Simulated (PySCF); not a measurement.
NMR shielding calculation of C6H12

System: C6H12 (2-methyl-2-pentene), SMILES CCC=C(C)C.
Method: GIAO PBE0/pcSseg-1 NMR shielding, non-relativistic, IEF-PCM acetone (PySCF 2.14.0).

The geometry comes from this level: PBE0-D3(BJ)/def2-SVP. It belongs to a series of runs on one base structure; here: solvent acetone. Figures and captions count atoms from 1; the log counts them from 0 in places.

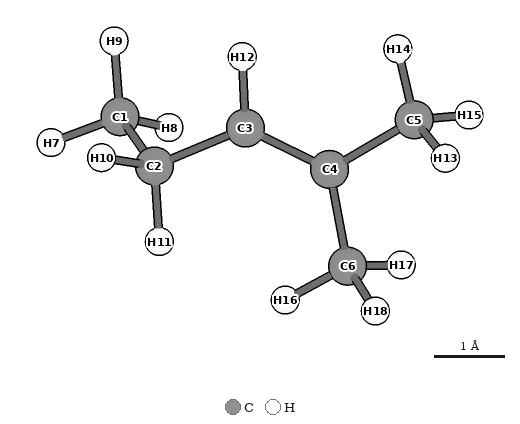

The structure as given in the input (ball-and-stick view, seen at a tilt; atoms are numbered from 1 in the order of the input). Bond lengths as drawn: C–C 1.34 to 1.53 Å and C–H 1.10 Å.

**The input**
```
{"job": {"kind": "nmr", "xc": "PBE0", "basis": "pcSseg-1", "solvent": "acetone", "pop": true}, "charge": 0, "multiplicity": 1}
C      2.496134    -0.364464     0.405017
C      1.511439     0.405570    -0.472540
C      0.213435     0.679715     0.220915
C     -0.993065     0.145164    -0.030893
C     -2.191972     0.526904     0.787557
C     -1.269985    -0.848388    -1.120229
H      3.465495    -0.500338    -0.099354
H      2.100277    -1.360062     0.658949
H      2.683633     0.164940     1.352849
H      1.968876     1.368272    -0.762980
H      1.346389    -0.143211    -1.412578
H      0.277078     1.388158     1.057813
H     -2.972106     0.986079     0.155461
H     -1.935525     1.238657     1.584950
H     -2.653685    -0.361070     1.252958
H     -0.372632    -1.139162    -1.681084
H     -1.718626    -1.764927    -0.700828
H     -2.004496    -0.445158    -1.838657
```

The first line tells a small driver script what to run in PySCF; the rest is the geometry in Å.

Run on 1 CPU thread, shared host.

Run as:
```bash
OMP_NUM_THREADS=1 python <driver script> task.json out
```

**Log**
```
coarse grid: 13960 points
cycle   1  E = -235.4430395481  dE =  3.551e-01  |g| = 4.078e-01  |ddm| = 3.550e+00
cycle   2  E = -235.4426519345  dE =  3.876e-04  |g| = 4.213e-01  |ddm| = 7.472e-01
cycle   3  E = -235.4903418176  dE = -4.769e-02  |g| = 2.557e-02  |ddm| = 3.803e-01
cycle   4  E = -235.4903761140  dE = -3.430e-05  |g| = 2.227e-02  |ddm| = 3.813e-02
cycle   5  E = -235.4904968003  dE = -1.207e-04  |g| = 5.095e-03  |ddm| = 2.068e-02
cycle   6  E = -235.4905027771  dE = -5.977e-06  |g| = 1.211e-03  |ddm| = 4.470e-03
final grid: 131712 points
cycle   7  E = -235.5271648110  dE = -3.630e-05  |g| = 8.404e-03  |ddm| = 3.475e-02
cycle   8  E = -235.5271618777  dE =  2.933e-06  |g| = 9.149e-03  |ddm| = 1.499e-02
cycle   9  E = -235.5271838260  dE = -2.195e-05  |g| = 4.865e-04  |ddm| = 7.577e-03
cycle  10  E = -235.5271838687  dE = -4.267e-08  |g| = 2.489e-04  |ddm| = 5.463e-04
cycle  11  E = -235.5271838833  dE = -1.465e-08  |g| = 5.672e-05  |ddm| = 2.151e-04
cycle  12  E = -235.5271838841  dE = -7.777e-10  |g| = 1.370e-05  |ddm| = 6.170e-05
```

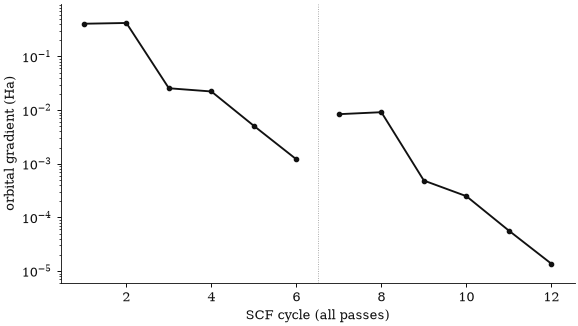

Convergence of the self-consistent field: orbital gradient against the SCF cycle. The dotted line marks the change from a coarse to the final integration grid. The first 6 cycles use a coarse grid, the final grid takes over at cycle 7, and the field converges after 12 cycles in all.

```
converged SCF energy = -235.5271838841

GIAO shielding tensors (ppm)
atom      isotropic    diamagn.    paramagn.     s11        s22        s33       span
  0 C      168.312     246.891     -78.579    155.705    163.919    185.313     29.608
  1 C      160.030     247.835     -87.805    145.749    165.017    169.324     23.576
  2 C       49.838     257.501    -207.663    -53.973     72.646    130.842    184.816
  3 C       44.172     261.095    -216.924    -70.126     44.721    157.920    228.047
  4 C      156.868     246.989     -90.121    136.602    146.743    187.258     50.656
  5 C      166.727     247.973     -81.246    149.304    166.044    184.834     35.530
  6 H       30.113      27.767       2.346     25.850     27.119     37.371     11.521
  7 H       30.571      30.417       0.154     26.395     29.573     35.746      9.352
  8 H       30.287      29.429       0.858     26.430     28.427     36.004      9.574
  9 H       29.454      30.287      -0.833     24.768     27.918     35.676     10.908
 10 H       28.954      32.495      -3.541     24.509     29.284     33.070      8.562
 11 H       25.748      34.679      -8.930     22.969     24.845     29.431      6.463
 12 H       29.433      28.402       1.031     25.947     27.373     34.978      9.031
 13 H       29.533      30.382      -0.849     25.639     28.637     34.324      8.686
 14 H       29.474      29.039       0.435     26.051     27.537     34.836      8.786
 15 H       28.947      31.719      -2.772     23.799     29.895     33.148      9.349
 16 H       29.814      29.741       0.073     26.276     27.544     35.623      9.347
 17 H       29.814      29.079       0.735     25.995     27.403     36.045     10.051
```

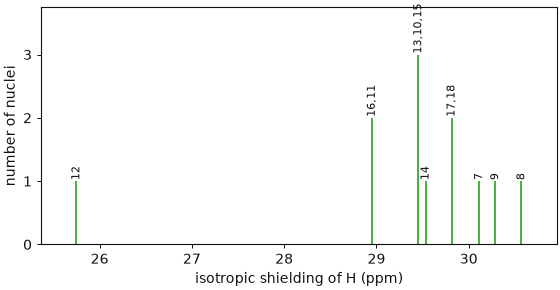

Isotropic shieldings of the hydrogen nuclei in this fixed geometry, labelled by atom number; shielding grows to the right, so chemical shift grows to the left. The least shielded is H12 (25.7 ppm), the most shielded H8 (30.6 ppm).

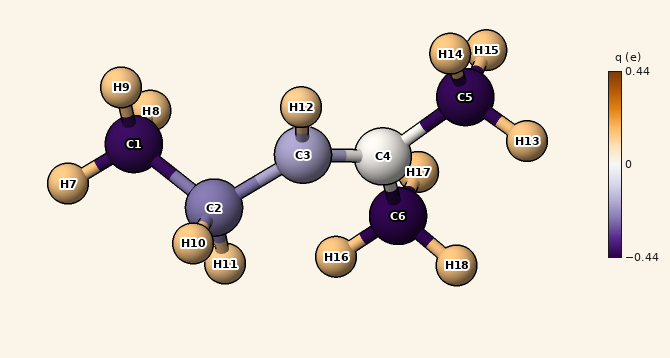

IAO charges, as the colour of each atom (ball-and-stick view, seen at a tilt; atoms are numbered from 1 in the order of the input). By element: C −0.42 to +0.01 and H +0.13 to +0.15 e.

**Results in brief**

| quantity | value |
| --- | --- |
| outcome | converged |
| total energy | −235.527184 hartree |
| HOMO | −6.65 eV |
| LUMO | 0.70 eV |
| dipole moment | 0.43 D |
| isotropic shielding, C | 44.2 to 168.3 ppm |
| isotropic shielding, H | 25.7 to 30.6 ppm |
| wall time | 54 s |
| peak memory | 0.93 GiB |

Hardware: one thread of Intel Xeon at 2.5 GHz. The machine was shared with other jobs.
